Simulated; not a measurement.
## 2H-WOS monolayer in a perpendicular field

Aim: how the 2H-WOS monolayer screens a field along its normal, and what the field does to its bands. A positive field points along +c.

Method: plane-wave DFT, LDA, built-in PAW, in the first sound run; inputs show where later runs differ.

### 1. The starting structure

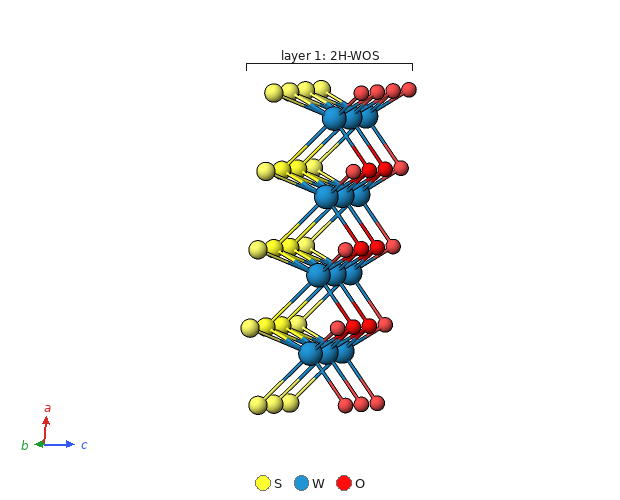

The cell as given, from the side, with the c axis across the page (sulfur yellow, tungsten blue, oxygen red). 3×2×1 cells are drawn. Some periodic images of atoms are drawn too.

The cell holds 3 atoms: 1 S, 1 W and 1 O. Its edges and angles: a = 3.053 Å, b = 3.053 Å, c = 21.022 Å, α = 90.0°, β = 90.0°, γ = 120.0°. Vacuum lies along c.

Structure file:

```cif
data_structure
_symmetry_space_group_name_H-M 'P 1'
_symmetry_Int_Tables_number 1
_cell_length_a 3.0530
_cell_length_b 3.0530
_cell_length_c 21.0222
_cell_angle_alpha 90.000
_cell_angle_beta 90.000
_cell_angle_gamma 120.000
_cell_volume 169.69
loop_
_atom_site_label
_atom_site_type_symbol
_atom_site_fract_x
_atom_site_fract_y
_atom_site_fract_z
_atom_site_occupancy
S1 S 0.33333 0.66667 0.42812 1
W2 W 0.00000 0.00000 0.51432 1
O3 O 0.33333 0.66667 0.57188 1
```

### 2. Relaxation

The starting cell is a guess, so the in-plane lattice and the atoms are relaxed first, with the slab cut off from its images along the normal. The program lengthens the vector along the normal by itself, so c and the volume that it reports differ from the typed ones.

Input file input.yaml:

```yaml
crystal:
  lattice:
    - [3.052956, 0.0, 0.0]
    - [-1.526478, 2.6439374526, 0.0]
    - [0.0, 0.0, 21.022203858]
  atoms:
    - { symbol: S, position: [0.3333333333, 0.6666666667, 0.4281187672] }
    - { symbol: W, position: [0.0, 0.0, 0.514321132] }
    - { symbol: O, position: [0.3333333333, 0.6666666667, 0.5718812328] }
  periodic: [true, true, false]
kpoints:
  mp_grid: { grid: [12, 12, 1] }
hamiltonian:
  xc: lda
scf:
  occupations: { method: fermi_dirac, width: 0.05 }
  convergence: { dr2_threshold: 1.0e-09 }
relax:
  f_tol: 0.004
  max_steps: 90
  cell: {}
output:
  write_potential: true
  write_density: true
  volumetric_format: npy
```

Started as:

```console
> dft run input.yaml --threads 2 --pin off --max-ram 3072MiB --backend cpu --events-out ev --progress --plain --runs-dir out
```

Numbers of over 12 decimals in the logs are rounded to 6 here.

Log:

```text
Warning: crystal.periodic: the lattice vector that does not repeat stood 0.000° off the slab's normal, 21.022 Å along it as the deck builds it. The run solves the slab on a vector along the normal, 29.844 Å long, with every atom where it was (on the deck's vector they left 18.00 Å outside them, and the widest stretch free of ions among them is 1.81 Å). A fractional position that the run reports is one of the run's ce [...]
Warning: relax.cell: scf.convergence.dr2_threshold = 1e-9 eV is looser than the 1.7690995624e-10 eV advised for a relaxation that steers and ends on the stress (1e-10 eV for each atom of the cell: 3, times the square of relax.cell.stress_2d_tol = 0.05 N/m over 13.0 Å (the atoms' height at the walk's start and 5 Å past either face), 3.840e-2 GPa, over a crystal's default 0.05). What an SCF threshold leaves in a stress goes as its square root, and in the free energy as the threshold itself, and one threshold admits the most on a small cell: [figures from the program's tests cut] Set scf.convergence.dr2_threshold to 1.7690995624e-10 eV or tighter. [rest of the remark cut]
crystal.periodic: the lattice vector that does not repeat stood 0.000° off the slab's normal, 21.022 Å along it as the deck builds it. The run solves the slab on a vector along the normal, 29.844 Å long, with every atom where it was (on the deck's vector they left 18.00 Å outside them, and the widest stretch free of ions among them is 1.81 Å). A fractional position that the run reports is one of the run's cell, which [...]
Engine: dft, x86_64-unknown-linux-gnu
Pseudopotentials: kind: paw
Pseudopotential: S, paw, valence charge 6, recommended cutoff 420 eV (normal), S.paw
Pseudopotential: W, paw, valence charge 14, recommended cutoff 420 eV (normal), W.paw
Pseudopotential: O, paw, valence charge 6, recommended cutoff 420 eV (normal), O.paw
Functional definition: SPW92
  exchange = slater_x
  correlation = pw_c
Crystal: 3 atoms, lattice volume = 240.899 Å³
Basis set: ecut = 420 eV, 4659 PW (Γ)
Bands: 17, of which v1, the nominal top of the filled ones, is band 13 counted from 1 (12 counted from 0)
Symmetry: 6 space group operations
Space group: P3m1 (ITA 156), of the structure as read, at distance tolerance 6.2e-5 Å
k-points: 19 of 144 (time reversal used)
Non-local potential: S, projectors of the file, l = 0: 2, l = 1: 2, l = 2: 2
Non-local potential: W, projectors of the file, l = 0: 3, l = 1: 2, l = 2: 2, l = 3: 1
Non-local potential: O, projectors of the file, l = 0: 2, l = 1: 2, l = 2: 1
PAW form: soft (Blöchl's): semilocal exchange-correlation on the pseudo side does not see the compensation charge
PAW frozen core: S, regenerated for the run's functional, and the local potential with it (the file was generated under x = pbe(κ = 0.804, μ = 0.219515), c = pbe(β = 0.066725))
PAW frozen core: W, regenerated for the run's functional, and the local potential with it (the file was generated under x = pbe(κ = 0.804, μ = 0.219515), c = pbe(β = 0.066725))
PAW frozen core: O, regenerated for the run's functional, and the local potential with it (the file was generated under x = pbe(κ = 0.804, μ = 0.219515), c = pbe(β = 0.066725))
PAW one-centre angular grid: S, 110 points (default); XC on 64 Gauss nodes
PAW one-centre angular grid: W, 590 points (default); XC on 64 Gauss nodes
PAW one-centre angular grid: O, 110 points (default); XC on 64 Gauss nodes
Initial density: superposition of atomic densities (neutral atoms: chi_scale 0, normalization atom), corrected by the library's trained network
Initial wavefunctions: pseudopotential atomic-orbital guess
Functional: x = slater, c = lda
SCF iter   1: F=—  HF=-11555.487381 eV  |F-HF|=—  |Δ(HF+E_count)|=         —  Δρ=7.24e-3  dr2=1.93e-1  ethr=1.77e-3  ⟨swp⟩=15.2  Hψ=3231  notcnv=0
preconditioner: auto → none  [insulator: Δε(μ)=1.352 eV  Ē_g=9.055 eV  σ=0.050 eV  W_gap=1.00  n_scr=16 (ndim 8)  ℏωp=10.2 eV  f_vac=0.783  D(μ)=0.00/eV (n_scr^D=0)  ε∞_Penn≈2.3]
SCF iter   2: F=—  HF=-11555.580787 eV  |F-HF|=—  |Δ(HF+E_count)|=   9.34e-2  Δρ=1.21e-2  dr2=8.51e-1  ethr=7.42e-4  ⟨swp⟩=4.2  Hψ=960  notcnv=0  recentre
SCF iter   3: F=—  HF=-11555.467716 eV  |F-HF|=—  |Δ(HF+E_count)|=   1.13e-1  Δρ=2.72e-3  dr2=8.56e-2  ethr=7.42e-4  ⟨swp⟩=3.8  Hψ=732  notcnv=0
SCF iter   4: F=—  HF=-11555.461231 eV  |F-HF|=—  |Δ(HF+E_count)|=   6.48e-3  Δρ=1.93e-3  dr2=4.81e-3  ethr=3.29e-4  ⟨swp⟩=2.4  Hψ=632  notcnv=0
SCF iter   5: F=—  HF=-11555.462594 eV  |F-HF|=—  |Δ(HF+E_count)|=   1.36e-3  Δρ=4.24e-4  dr2=1.07e-3  ethr=1.85e-5  ⟨swp⟩=3.4  Hψ=668  notcnv=0
SCF iter   6: F=—  HF=-11555.462598 eV  |F-HF|=—  |Δ(HF+E_count)|=   4.07e-6  Δρ=1.83e-4  dr2=1.00e-4  ethr=4.10e-6  ⟨swp⟩=2.3  Hψ=490  notcnv=0
SCF iter   7: F=—  HF=-11555.462622 eV  |F-HF|=—  |Δ(HF+E_count)|=   2.37e-5  Δρ=6.55e-5  dr2=2.26e-5  ethr=3.85e-7  ⟨swp⟩=3.3  Hψ=704  notcnv=0
SCF iter   8: F=—  HF=-11555.462621 eV  |F-HF|=—  |Δ(HF+E_count)|=   6.54e-7  Δρ=3.16e-5  dr2=7.90e-6  ethr=8.71e-8  ⟨swp⟩=2.6  Hψ=553  notcnv=0
SCF iter   9: F=—  HF=-11555.462617 eV  |F-HF|=—  |Δ(HF+E_count)|=   3.83e-6  Δρ=9.47e-6  dr2=7.58e-7  ethr=3.04e-8  ⟨swp⟩=3.1  Hψ=590  notcnv=0
SCF iter  10: F=—  HF=-11555.462579 eV  |F-HF|=—  |Δ(HF+E_count)|=   3.87e-5  Δρ=3.41e-6  dr2=1.86e-8  ethr=2.92e-9  ⟨swp⟩=3.4  Hψ=682  notcnv=0
SCF iter  11: F=-11555.462579 eV  HF=-11555.462579 eV  |F-HF|=5.84e-10  |Δ(HF+E_count)|=   3.63e-9  Δρ=7.83e-7  dr2=8.10e-10  ethr=3.85e-12  ⟨swp⟩=12.7  Hψ=3411  notcnv=0
SCF 1 converged in 11 iterations: F = -11555.462579 eV  dr2 = 8.10e-10
  greatest PAW one-centre occupation: 1.000 electrons in one spin orbital (limit 2), on the W atom at site 1 (counted from 0), in its partial waves of l = 0
relax step   1: F+E_penalty+E_count = -11555.46257853 eV  Δ(F+E_penalty+E_count) = +0.000e0 eV  max|allowed force component| = 3.642e0 eV/Å  Δτ_max = 0.0000 Å  P = -12.907 N/m  Ω = 240.899 Å³  fix = [c, alpha, beta]  reactions: c -0.000 N/m  (11 SCF iters, accepted)
Crystal: 3 atoms, lattice volume = 235.412 Å³
Basis set: ecut = 420 eV, 4527 PW (Γ)
Initial density: handed on by an earlier stage of this run
Initial wavefunctions: those handed on with the density
iter 1 solved again at ethr=7.33e-4 eV; its pass at ethr=3.10e-3 eV (dr2=1.91e-1 eV) is discarded
SCF iter   1: F=—  HF=-11556.141118 eV  |F-HF|=—  |Δ(HF+E_count)|=         —  Δρ=9.85e-3  dr2=2.08e-1  ethr=7.33e-4  ⟨swp⟩=2.1  Hψ=3469  notcnv=0
[...]
SCF iter   7: F=—  HF=-11556.151426 eV  |F-HF|=—  |Δ(HF+E_count)|=   4.76e-6  Δρ=1.97e-5  dr2=2.18e-6  ethr=7.25e-8  ⟨swp⟩=3.8  Hψ=717  notcnv=0
SCF iter   8: F=—  HF=-11556.151385 eV  |F-HF|=—  |Δ(HF+E_count)|=   4.09e-5  Δρ=7.38e-6  dr2=1.44e-7  ethr=8.40e-9  ⟨swp⟩=3.6  Hψ=681  notcnv=0
SCF iter   9: F=—  HF=-11556.151385 eV  |F-HF|=—  |Δ(HF+E_count)|=   7.80e-8  Δρ=1.61e-6  dr2=7.37e-9  ethr=5.52e-10  ⟨swp⟩=3.2  Hψ=686  notcnv=0
SCF iter  10: F=-11556.151385 eV  HF=-11556.151385 eV  |F-HF|=1.46e-11  |Δ(HF+E_count)|=   4.78e-9  Δρ=4.80e-7  dr2=6.40e-10  ethr=3.85e-12  ⟨swp⟩=12.8  Hψ=3620  notcnv=0
SCF 3 converged in 10 iterations: F = -11556.151385 eV  dr2 = 6.40e-10
relax step   3: F+E_penalty+E_count = -11556.15138508 eV  Δ(F+E_penalty+E_count) = -6.969e-2 eV  max|allowed force component| = 3.028e-1 eV/Å  Δτ_max = 0.0615 Å  P = +1.857 N/m  Ω = 221.977 Å³  energy of the carried Pulay correction = +9.073e-3 eV  fix = [c, alpha, beta]  reactions: c +0.000 N/m  (10 SCF iters, accepted)
[...]
relax step   4: F+E_penalty+E_count = -11556.16099088 eV  Δ(F+E_penalty+E_count) = -9.606e-3 eV  max|allowed force component| = 7.965e-2 eV/Å  Δτ_max = 0.0200 Å  P = -0.254 N/m  Ω = 226.140 Å³  energy of the carried Pulay correction = +7.013e-3 eV  fix = [c, alpha, beta]  reactions: c -0.000 N/m  (10 SCF iters, accepted)
[...]
relax step   5: F+E_penalty+E_count = -11556.16133434 eV  Δ(F+E_penalty+E_count) = -3.435e-4 eV  max|allowed force component| = 1.814e-2 eV/Å  Δτ_max = 0.0015 Å  P = +0.039 N/m  Ω = 225.781 Å³  energy of the carried Pulay correction = +7.190e-3 eV  fix = [c, alpha, beta]  reactions: c +0.000 N/m  (7 SCF iters, accepted)
[...]
relax step   6: F+E_penalty+E_count = -11556.16132562 eV  Δ(F+E_penalty+E_count) = +8.711e-6 eV  max|allowed force component| = 4.785e-3 eV/Å  Δτ_max = 0.0007 Å  P = -0.015 N/m  Ω = 225.815 Å³  energy of the carried Pulay correction = +7.173e-3 eV  fix = [c, alpha, beta]  reactions: c -0.000 N/m  (6 SCF iters, accepted)
[...]
relax step   7: F+E_penalty+E_count = -11556.16133353 eV  Δ(F+E_penalty+E_count) = -7.907e-6 eV  max|allowed force component| = 6.388e-5 eV/Å  Δτ_max = 0.0001 Å  P = +0.000 N/m  Ω = 225.800 Å³  energy of the carried Pulay correction = +7.180e-3 eV  fix = [c, alpha, beta]  reactions: c +0.000 N/m  (5 SCF iters, accepted)
[...]
relax step   8: F+E_penalty+E_count = -11556.15641473 eV  Δ(F+E_penalty+E_count) = +4.919e-3 eV  max|allowed force component| = 1.672e-3 eV/Å  Δτ_max = 0.0000 Å  P = -0.129 N/m  Ω = 225.800 Å³  fix = [c, alpha, beta]  reactions: c -0.000 N/m  stress off target by 1.29e-1 N/m on what of the cell is left free  SCF on the basis re-selected at this cell (its energy is not comparable with the rows above)  (7 SCF iters)
[...]
relax step   9: F+E_penalty+E_count = -11556.15653832 eV  Δ(F+E_penalty+E_count) = -1.236e-4 eV  max|allowed force component| = 8.414e-4 eV/Å  Δτ_max = 0.0004 Å  P = -0.006 N/m  Ω = 225.600 Å³  energy of the carried Pulay correction = +9.530e-5 eV  fix = [c, alpha, beta]  reactions: c -0.000 N/m  (7 SCF iters, accepted)
iter 1 solved again at ethr=2.17e-7 eV; its pass at ethr=3.10e-3 eV (dr2=5.64e-5 eV) is discarded
SCF iter   1: F=—  HF=-11556.156485 eV  |F-HF|=—  |Δ(HF+E_count)|=         —  Δρ=3.27e-6  dr2=7.70e-9  ethr=2.17e-7  ⟨swp⟩=6.9  Hψ=5332  notcnv=0
eigensolver tolerance schedule: the retry pair's looser diagonalisation over-reported the residual by 7324.21 of it (diagonalisation noise at 1.05 of the residual, at the tolerance the schedule requests for it); recorded, not acted on — ethr = c·dr2/N_el stays at c = 1.0e-1
SCF iter   2: F=—  HF=-11556.156447 eV  |F-HF|=—  |Δ(HF+E_count)|=   3.83e-5  Δρ=2.34e-6  dr2=1.96e-8  ethr=2.96e-11  ⟨swp⟩=7.5  Hψ=1467  notcnv=0
SCF iter   3: F=—  HF=-11556.156447 eV  |F-HF|=—  |Δ(HF+E_count)|=   2.02e-9  Δρ=1.09e-6  dr2=2.78e-9  ethr=2.96e-11  ⟨swp⟩=2.8  Hψ=519  notcnv=0
SCF iter   4: F=-11556.156447 eV  HF=-11556.156447 eV  |F-HF|=5.55e-10  |Δ(HF+E_count)|=  2.22e-10  Δρ=5.80e-7  dr2=7.16e-10  ethr=3.85e-12  ⟨swp⟩=16.1  Hψ=3545  notcnv=0
SCF 10 converged in 4 iterations: F = -11556.156447 eV  dr2 = 7.16e-10
relax step  10: F+E_penalty+E_count = -11556.15644685 eV  Δ(F+E_penalty+E_count) = +9.147e-5 eV  max|allowed force component| = 8.426e-4 eV/Å  Δτ_max = 0.0000 Å  P = -0.008 N/m  Ω = 225.600 Å³  fix = [c, alpha, beta]  reactions: c -0.000 N/m  stress off target by 7.97e-3 N/m on what of the cell is left free  SCF on the basis re-selected at this cell (its energy is not comparable with the rows above)  (4 SCF iters)
basis re-selected at this cell: Δ(F+E_penalty+E_count) = +9.147e-5 eV, ΔP = -0.001 N/m vs the last step (what re-selecting the basis moved, of the pressure what is left beyond the Pulay correction that the steps carried, after the strain that the cell walked since its last selection, with what the two solves' SCF thresholds leave and, on support functions, any second-order correction that the steps lacked; it is no m [...]
WARN: The output density's exchange-correlation potential varies sharply where the density is thin. Do not read a vacuum level from v_tot or v_xc, or from such a field of the output density. On a cell that repeats whose density bears no net charge and no dipole along the vacuum's axis use v_es (v_loc + v_h of the components); under efield.dipole_correction with no amplitude use v_es + v_field, which holds any externa [...]
SCF converged after 4 iterations
Free energy (F): -11556.156447 eV
Harris-Foulkes:  -11556.156447 eV  (|F-HF|=5.55e-10)
Internal energy: -11556.156447 eV  (E = F + TS)
E sigma→0 (E₀):  -11556.156447 eV
Fermi energy:    -5.041339 eV
--- Per-component energies (eV) ---
  E_band       = -663.523811
  E_kinetic    = 736.147679
  E_local      = -51686.169955  (includes V_loc(G=0)·N_el)
  E_nonlocal   = 84.986783
  E_hartree    = 25397.636340
  E_xc         = -435.118944
  E_vxc        = -421.551881  (∫ρ·V_xc dr)
  E_paw        = -9025.277230  (= ΣΔE_a)
  E_vpaw       = -172.208992  (= ΣTr[D̂ρ^β])
  E_aug_tail   = 0.002440  (compensation charges beyond the density's cutoff)
  E_ewald      = 23371.103168
  E_core_change = 0.533272  (= ΣΔE_core)
  E_smearing   = -0.000000  (= −TS)
  E_closure    = -0.000000  (closes the sum)
  Σ components = -11556.156447   (vs F -11556.156447, Δ=0.00e0)
--- Forces (eV/Å), atoms counted from 1 ---
  atom   1  S     -0.00000000     0.00000000    -0.00091118
  atom   2  W     -0.00000000    -0.00000000     0.00077080
  atom   3  O      0.00000000     0.00000000    -0.00006533
  max |Σ_I F_I| component: 2.06e-4 eV/Å
--- 2D stress c σ (N/m, compression-positive) ---
       -0.007966      -0.000000       0.000000
        0.000000      -0.007966      -0.000000
        0.000000      -0.000000      -0.000000
  P = ½ c Tr σ = -0.0080 N/m
--- Band table (eV; the first three rows and the last of 19) ---
  k-point 0: bands = [... 9 lower, -9.5317, -8.0599, -8.0599, -5.8638, -3.3702, -3.3702, -2.7931, -2.7931]
  k-point 1: bands = [... 9 lower, -9.5134, -8.3170, -8.1743, -5.9854, -3.4963, -3.3514, -3.0183, -2.6523]
  k-point 2: bands = [... 9 lower, -9.8158, -8.6766, -8.3801, -6.4472, -3.7311, -3.3915, -3.0967, -2.2024]
  k-point 18: bands = [... 9 lower, -10.9826, -10.2035, -9.0971, -6.8590, -4.1950, -2.6756, -1.5732, -0.7953]
  the weakly bound empty levels are not read free of the cell's end (no_gap_told)
--- Relaxed structure (8 steps of the walk, 8 accepted, 2 SCFs on fresh bases) ---
  F+E_penalty+E_count = -11556.15644685 eV   max|allowed force component| = 8.426e-4 eV/Å   (the final SCF, on the basis selected at the relaxed cell)
  cell:  # Å, volume = 225.6001 Å³
    - [2.954424, 0, 0]
    - [-1.477212, 2.558606, 0]
    - [0, 0, 29.844408]
  atoms:
    - { symbol: S, position: [0.333333, 0.666667, 0.306513] }
    - { symbol: W, position: [2.438716596400137e-17, 4.877433193123392e-17, 0.360923] }
    - { symbol: O, position: [0.333333, 0.666667, 0.399243] }
```

Run time: 67 s. Hardware: 2 threads of AMD EPYC 7R43, shared host; peak memory 0.48 GiB.

The steps of the relaxation:

| step | energy less that of the first step (eV) | largest force component (eV/Å) | volume (Å³) |
| --- | --- | --- | --- |
| 1 | 0.0000 | 3.6418 | 240.90 |
| 2 | -0.6191 | 1.1128 | 235.41 |
| 3 | -0.6888 | 0.3028 | 221.98 |
| 4 | -0.6984 | 0.0797 | 226.14 |
| 5 | -0.6988 | 0.0181 | 225.78 |
| 6 | -0.6987 | 0.0048 | 225.81 |
| 7 | -0.6988 | 0.0001 | 225.80 |
| 8* | -0.6938 | 0.0017 | 225.80 |
| 9 | -0.6940 | 0.0008 | 225.60 |
| 10* | -0.6939 | 0.0008 | 225.60 |

Relaxation steps marked * repeat the geometry before them on a plane-wave basis chosen anew for their cell, so energy and pressure can jump there.

The run keeps the 6 symmetry operations that it works with, so distortions that break them were not tested.

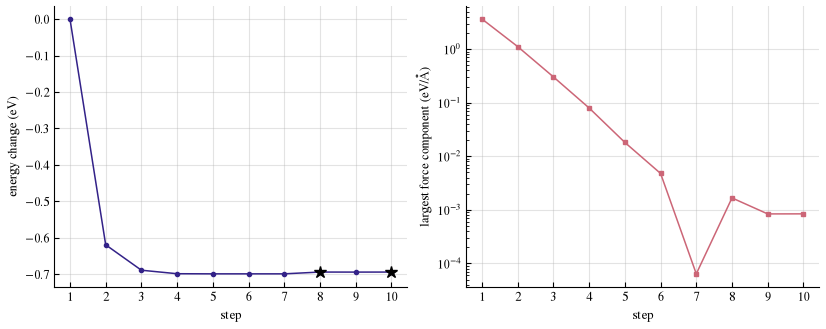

Energy and largest force along the relaxation. Stars mark steps on a basis chosen anew.

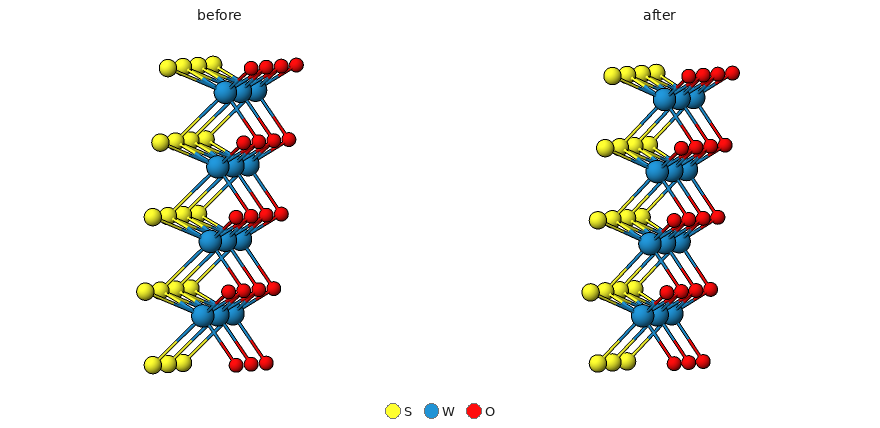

Before and after, at one scale.

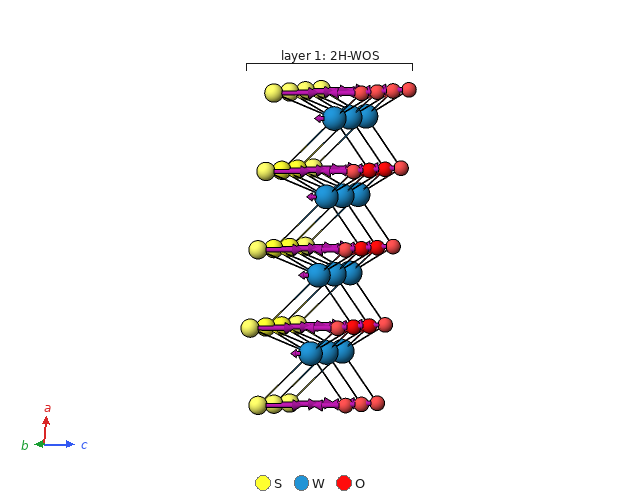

Displacements in the relaxation, exaggerated, measured against the changing cell; the longest in the cell stands for 0.15 Å. 3×2×1 cells are drawn. Some periodic images of atoms are drawn too.

```csv
cell as run,before,after,change
a (Å),3.053,2.954,-3.2 %
b (Å),3.053,2.954,-3.2 %
```

The atoms that moved most (Å, along periodic axes as changes of fractional coordinates times the final cell, across vacuum about the mean position):

```
atom     dx     dy      dz  length
  S1  0.000  0.000   0.148   0.148
  O3  0.000  0.000  -0.107   0.107
  W2  0.000  0.000  -0.041   0.041
```

Final coordinates:

```xyz
3
Lattice="2.9544 0.0000 0.0000 -1.4772 2.5586 0.0000 0.0000 0.0000 29.8444" Properties=species:S:1:pos:R:3
S     0.0000    1.7057    9.1477
W     0.0000    0.0000   10.7715
O     0.0000    1.7057   11.9152
```

The lattice constant a goes from 3.053 to 2.954 Å.

[end of part 1 of 4]

[Logs are printed without paths, hosts, clocks, repeated set-up lines and the standing remarks that a program may print on its own settings, such as how far it seeks lower states.]

[Hosts, paths, dates, database ids (printed as entryN), source tags and the programs' standing remarks are cut or masked in the printed files.]

[Maps of the electrostatic potential energy from the program leave out the sawtooth potential of an applied field or a dipole correction, so their vacuum need not be flat; planar profiles and work functions include it.]
